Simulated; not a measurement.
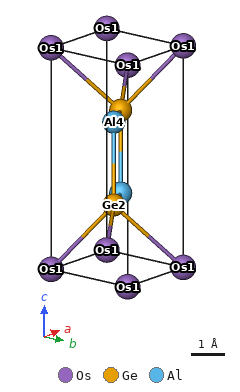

Crystalline Al2Ge2Os (a generated structure, set up in P-3m1), before the relaxation. A ball-and-stick model of the cell of the calculation, reduced to other axes, seen from a free direction. Lengths and directions refer to the drawn axes.

The start is a swapped structure.

Method: DFT, PAW plane waves, PBEsol.

Input
```yaml
crystal:
  lattice:
    - [2.029097, 3.514499, 0.0]
    - [-2.029097, 3.514499, 0.0]
    - [0.0, 0.0, 6.86465]
  atoms:
    - { symbol: Os, position: [0.0, 0.0, 0.0] }
    - { symbol: Ge, position: [0.33333, 0.33334, 0.2585] }
    - { symbol: Ge, position: [0.66667, 0.66666, 0.7415] }
    - { symbol: Al, position: [0.33333, 0.33334, 0.6323] }
    - { symbol: Al, position: [0.66667, 0.66666, 0.3677] }
  symmetry: { tolerance: 0.0003 }
kpoints:
  mp_grid: { grid: [8, 8, 5], shift: [0, 0, 0] }
magnetization:
  spin_polarized: false
scf:
  occupations: { method: fermi_dirac }
  lower_state_search: "off"
hamiltonian:
  pseudopotentials: { kind: paw }
  xc: pbesol
basis:
  ecutwfc: 420
  fft_grid_basis: typed
relax:
  max_steps: 80
  cell: { p_target: 0.0 }
  f_tol: 0.03
output:
  forces: true
  stress: true
  eigenvalues: true
  bader: true
  populations: true
  elf: true
  write_potential: true
  volumetric_format: npy
  dos:
    e_range: [-12, 8]
    de: 0.05
    projected: { site_lists: { Al: [Al], Ge: [Ge], Os: [Os] } }
checkpoint:
  read: saved_state
```

Run as
```bash
dft run input.yaml --threads 2 --pin off --max-ram 3584MiB --backend cpu --events-out ev --progress --plain --runs-dir out
```

Q: What does the optimiser find from here?

A: The largest moves relative to the cell, 1.05 Å, are those of Al4 and Al5. Al4 goes along +c. Largest moves by element: Al 1.05 Å, Ge 0.35 Å. Os stays in place. Cell: a = b 4.058 → 4.228 Å (+4.2 %), c 6.865 → 5.269 Å (−23.2 %). Volume −16.7 %. Some distances before and after: Ge2–Al4 4.299 → 2.603 Å, Os1–Al4 3.444 → 2.597 Å, Ge2–Al5 2.460 → 2.578 Å, Ge2–Al4 (another image) 2.566 → 2.667 Å. New near contacts form: Ge2–Al4 (4.30 → 2.60 Å), Ge3–Al5 (4.30 → 2.60 Å), Os1–Al4 (3.44 → 2.60 Å), Os1–Al5 (3.44 → 2.60 Å). Among the angles between lasting bonds that change: Ge2–Al5–Ge3 107.7° → 71.3°, Ge2–Os1–Ge3 92.7° → 89.8°, Ge2–Os1–Ge2 87.3° → 90.2°. The space group stays P-3m1 (No. 164). After 16 accepted moves (19 points after the start) the energy has fallen by 740 meV per atom. Largest force component: 2.7 eV/Å at the start, 0.0015 eV/Å at the end. The pressure goes from −7.84 to 0.02 GPa. The line search rejected the trial steps at points 15, 17 of the run, counted from 0. At 1 point the geometry stayed and the basis and grid were re-selected for the new cell (energy shift of 0.2 meV per atom at most each time).

The structure at the end:

```xyz
5
Lattice="2.1140 3.6616 0.0000 -2.1140 3.6616 0.0000 0.0000 0.0000 5.2693" Properties=species:S:1:pos:R:3 pbc="T T T"
Os    0.0000    0.0000    5.2693
Ge    0.0000    2.4411    1.7154
Ge    0.0000    4.8821    3.5539
Al    0.0000    2.4411    4.3821
Al    0.0000    4.8821    0.8872
```

After the run, drawn alike:

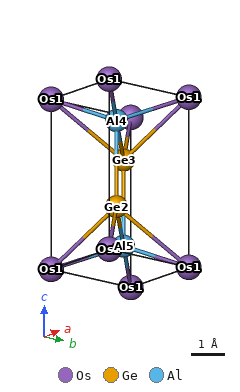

Timing: the run behind this (5 atoms in its input) took 2 min of wall time on 2 threads of Arm Neoverse V1, with a peak memory of 0.46 GiB. The host was shared with other jobs. The program was a development build.
